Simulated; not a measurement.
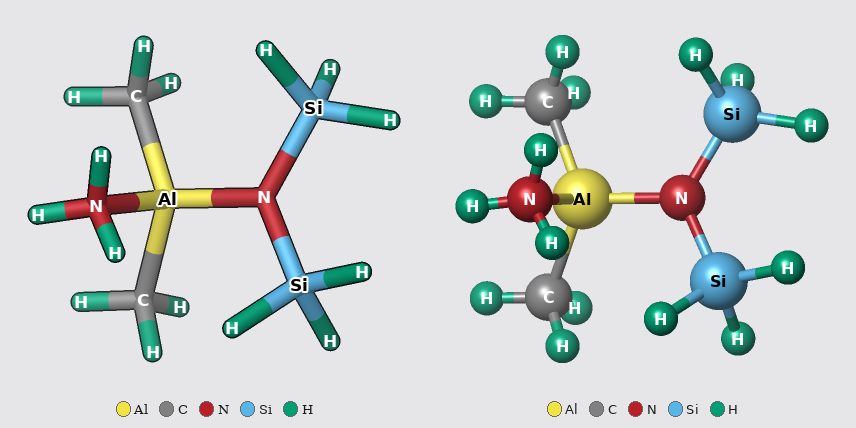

The same structure drawn twice, from different directions.

Computed geometry: PBE0-D4/def2-TZVP optimisation.

Q: Which formula does it have?

A: C2H15AlN2Si2, 22 atoms: 2 carbon, 15 hydrogen, 1 aluminium, 2 nitrogen and 2 silicon.

Q: How many bonds of each kind are drawn?

A: 6 Si–H, 6 C–H, 3 N–H, 2 N–Si, 2 C–Al, 2 Al–N. Sticks follow a distance rule.

Run time: the PBE0-D4/def2-TZVP run behind this (22 atoms in its input) needed 2.4 min of wall time on one NVIDIA H100 GPU, with 4 threads of AMD EPYC 7R13. The host and GPU were shared, and the program was a development build.
